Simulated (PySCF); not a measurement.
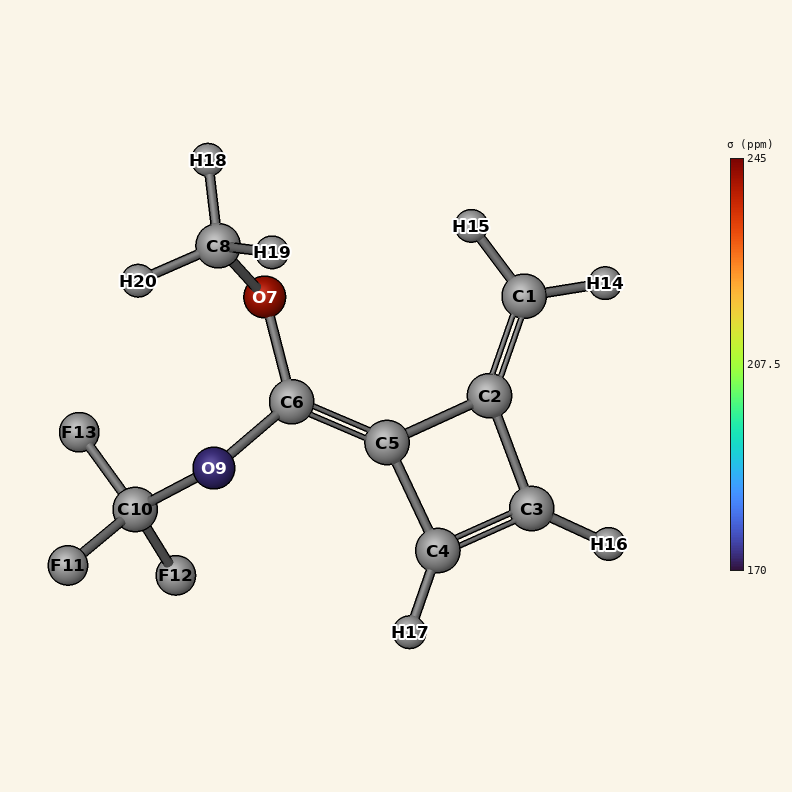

Atoms are coloured by their isotropic NMR shieldings (O only, the others grey). Computed geometry: PBE0-D3(BJ)/def2-SVP optimisation. No frequency run is at hand to confirm it as a minimum. Method: GIAO PBE0/pcSseg-1 NMR shielding, non-relativistic, IEF-PCM dichloromethane (PySCF 2.14.0).

List the isotropic NMR shieldings of the O atoms.

```csv
atom,σ (ppm)
O7,241.1
O9,172.9
```

Time and hardware: the PBE0/pcSseg-1 NMR shielding run behind this (20 atoms in its input) took 62 s on one thread of Intel Xeon Platinum 8488C, with a peak memory of 1.3 GiB. The host was shared with other jobs, which can slow a run.
